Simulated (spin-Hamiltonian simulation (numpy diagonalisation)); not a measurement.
# A silicon-centred radical: a simulated EPR spectrum

The curve is the simulated first-derivative EPR signal of a silicon-centred radical in a powder at 9.6 GHz. The parameters are chosen ones, not those of a real sample.

| parameter | value |
| --- | --- |
| electron spin S | 1/2 |
| g along x, y, z | 2.0012, 2.0014, 2.0019 |
| A(²⁹Si) along x, y, z (MHz) | −220, −220, −370 |
| isotopes | natural (4.7 % ²⁹Si) |
| neighbouring atoms | 4 × N, 33.4 MHz (isotropic) and a dipolar part of 0.240 MHz to ¹⁴N |
| microwave frequency (GHz) | 9.6 |
| line width, peak to peak (mT) | 0.15 |

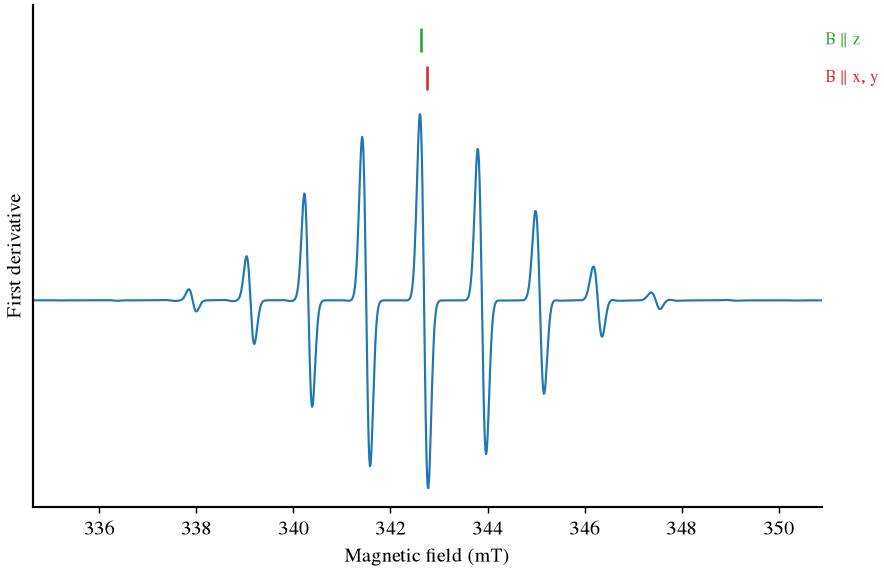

The marks above the curve show where single crystallites absorb with the field along the named axis, hyperfine splitting left out, without the splitting by neighbouring nuclei. The anisotropy of g shifts the field by 0.12 mT at most, less than the line width of 0.15 mT, so it isn't resolved. Only 4.7 % of Si atoms are ²⁹Si, so its hyperfine splitting of 7.9 to 13 mT shows in weak satellites beside a strong signal from atoms without a nuclear spin. Four equivalent ¹⁴N neighbours divide every line further into 9, 1.2 mT apart.
